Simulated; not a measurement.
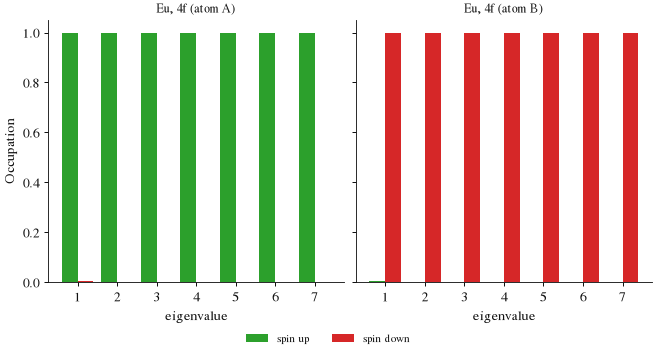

Eigenvalues of the local occupation matrix of the f shell, one panel for each unlike atom (Löwdin-orthogonalised atomic projectors).

This input was run:

```
crystal:
  lattice:
    - [0.0, 2.897999016, 2.897999016]
    - [2.897999016, 0.0, 2.897999016]
    - [5.795998032, 5.795998032, 0.0]
  atoms:
    - { symbol: Eu, position: [0.0, 0.0, 0.0], spin: 7.0 }
    - { symbol: F, position: [0.25, 0.25, 0.125] }
    - { symbol: F, position: [0.75, 0.75, 0.375] }
    - { symbol: Eu, position: [0.0, 0.0, 0.5], spin: -7.0 }
    - { symbol: F, position: [0.25, 0.25, 0.625] }
    - { symbol: F, position: [0.75, 0.75, 0.875] }
basis:
  ecutwfc: 420
  ecutrho_ratio: 4
kpoints:
  mp_grid: { grid: [4, 4, 4] }
hamiltonian:
  xc: pbe
  hubbard: { sites: [{ species: Eu, l: f, u_eff: 6.0 }] }
scf:
  occupations: { method: gaussian, width: 0.05 }
output:
  forces: true
  stress: true
  eigenvalues: true
  populations: true
  hubbard: { sites: [{ species: Eu, l: f }] }
  write_density: true
  write_potential: true
  elf: true
  volumetric_format: npy
magnetization:
  spin_polarized: true
```

Run as:
```bash
dft run input.yaml --threads 4 --pin off --max-ram 9216MiB --backend cpu --events-out ev --progress --plain --runs-dir out
```

> How many states of the shell are filled, counting eigenvalues over 0.6?

Counting eigenvalues over 0.6 as filled, Eu (atom A) has 7 filled f states (f⁷), 7 up and 0 down; the eigenvalues sum to 7.0; Eu (atom B) has 7 filled f states (f⁷), 0 up and 7 down; the eigenvalues sum to 7.0.

The k mesh is coarse for this system. Spin-orbit coupling is left out, which matters for Eu. Open shells can settle in several states, and this one need not be the lowest.

The PBE+U single point behind this (6 atoms in its input) took 7.5 s of wall time on 4 threads of Intel Xeon Platinum 8259CL (Skylake/Cascade Lake), with a peak memory of 0.57 GiB. The host was shared with other jobs. The program was a development build.
